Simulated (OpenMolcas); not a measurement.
**C2H6In (SMILES C[In]C): a chain of runs**

Wanted: the energy (ROHF/ANO-R0), then a single-point energy (CASSCF(3,3)/ANO-R1), then an energy scan (CASPT2(3,3)/ANO-R1), then an energy scan (SC-NEVPT2(3,3)/ANO-R1), then the energy along one coordinate (MC-PDFT[tPBE](3,3)/ANO-R1) of C2H6In. 

The results are computed with OpenMolcas 26.06.

## (1) The structure to begin with

C2H6In: 9 atoms, total charge 0, spin state doublet. SMILES: `C[In]C`. Geometry: relaxed at PBE0-D4/def2-TZVP.

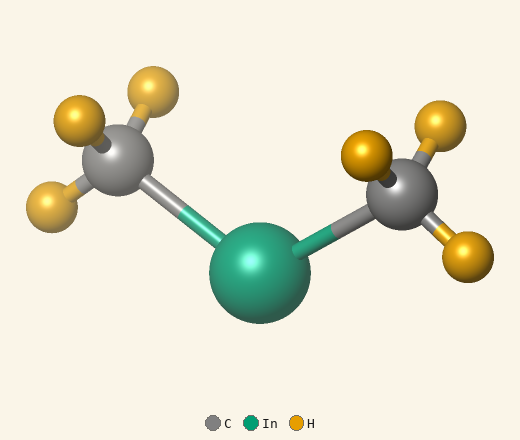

Viewed from a chosen angle; carbon grey, indium teal, hydrogen amber.

## (2) A single-point energy at ROHF/ANO-R0 (sfX2C) (run 1)

coord.xyz reads:

```xyz
9

C      0.456290     1.815870     0.183390
In     0.277560     0.050300    -1.113490
C     -0.450470    -1.814830    -0.206650
H     -0.527030     2.036110     0.607180
H      0.821920     2.686500    -0.358540
H      1.143860     1.578810     0.999510
H     -1.445190    -1.633350     0.208840
H     -0.500920    -2.628420    -0.928380
H      0.223960    -2.091000     0.608130
```

step1.input reads:

```
* C2H6In Hartree-Fock
>>> EXPORT MOLCAS_PRINT=2

&GATEWAY
 Coord=coord.xyz
 Basis=ANO-R0
 Group=NoSym

&SEWARD

&SCF
 UHF
 Spin=2
 PrOrbitals=0

&RASSCF
 FileOrb=$Project.UnaOrb
 Spin=2
 Nactel=1 0 0
 Inactive=33
 Ras2=1
 OutOrbitals=Canonical
 OrbListing=Nothing
```

Launch:

```
$ export MOLCAS_MEM=1860
$ pymolcas step1.input > step1.log
```

What it wrote, cut to the lines that bear on the results:

```text
--- Start Module: gateway ---
[...]
--- Stop Module: gateway /rc=_RC_ALL_IS_WELL_ ---
[...]
      Basis functions           43
[...]
--- Start Module: scf ---
[...]
       Convergence after  13 Iterations
[...]
::    Total SCF energy                              -5957.0663822949
[...]
      Total spin, S                                     0.5035744474
[...]
--- Stop Module: scf /rc=_RC_ALL_IS_WELL_ ---
--- Start Module: rasscf ---
[...]
      Number of active orbitals                  1
[...]
      Spin quantum number                      0.5
[...]
      Active orbitals                            1
[...]
      Number of CSFs                             1
[...]
      Number of root(s) required                 1
[...]
      Convergence after  8 iterations
[...]
      printout of CI-coefficients larger than  0.05 for root  1
      energy=   -5957.065388
      conf/sym  1     Coeff  Weight
             1  u   1.00000 1.00000
      Natural orbitals and occupation numbers for root  1
      sym 1:   1.000000
      ************************************************************************************************************************
      *                                                    Final results                                                     *
[...]
::    RASSCF root number  1 Total energy:  -5957.06538758
[...]
      Total electronic charge=   67.000000
      Total            charge=   -0.000000
[...]
      Dipole Moment (debye):
      Origin of the operator (angstrom)=    0.2185    0.0396   -0.8767
                   X=  2.6836E-01               Y=  4.8602E-02               Z= -1.0762E+00           Total=  1.1102E+00
      Quadrupole Moment (debye*angstrom):
[...]
--- Stop Module: rasscf /rc=_RC_ALL_IS_WELL_ ---
[...]
```

Run time: 5.7 s. Hardware: 1 thread of Arm Neoverse V2, shared host; peak memory 0.42 GiB.

## (3) A single-point energy at CASSCF(3,3)/ANO-R1 (sfX2C, RICD fitting) (run 2)

coord.xyz is that of step 2.

step2.input reads:

```
&gateway
coord = coord.xyz
basis = ANO-R0
group = NoSym
&seward
&rasscf
fileorb = $CurrDir/step1.RasOrb
alter = 2
1 29 33
1 35 43
spin = 2
nactel = 3 0 0
inactive = 32
ras2 = 3
orblisting = Nothing
>>> COPY $Project.RunFile RUNFIL1
>>> COPY $Project.RasOrb INPORB
&gateway
coord = coord.xyz
basis = ANO-R1
group = NoSym
ricd
&seward
>>> COPY $Project.RunFile RUNFIL2
&expbas
&rasscf
fileorb = $Project.ExpOrb
spin = 2
nactel = 3 0 0
inactive = 32
ras2 = 3
orblisting = Nothing
```

Launch:

```
$ export MOLCAS_MEM=1860
$ pymolcas step2.input > step2.log
```

What it wrote, cut to the lines that bear on the results:

```text
--- Start Module: gateway ---
[...]
      Basis functions           43
[...]
      Number of active orbitals                  3
[...]
      Spin quantum number                      0.5
[...]
      Active orbitals                            3
[...]
      Number of CSFs                             8
[...]
      Number of root(s) required                 1
[...]
      Convergence after 39 iterations
[...]
      printout of CI-coefficients larger than  0.05 for root  1
      energy=   -5957.076315
      conf/sym  111     Coeff  Weight
             1  2u0   0.99556 0.99115
             8  0u2   0.09361 0.00876
      Natural orbitals and occupation numbers for root  1
      sym 1:   1.982386   0.999920   0.017694
      ************************************************************************************************************************
      *                                                    Final results                                                     *
[...]
::    RASSCF root number  1 Total energy:  -5957.07631462
[...]
      Basis functions          101
[...]
      Convergence after 17 iterations
[...]
::    RASSCF root number  1 Total energy:  -5957.56979329
[...]
      Total electronic charge=   67.000000
      Total            charge=   -0.000000
[...]
```

Run time: 23 s. Hardware: 1 thread of Arm Neoverse V2, shared host; peak memory 0.42 GiB.

(Continued in part 2 of 4.)
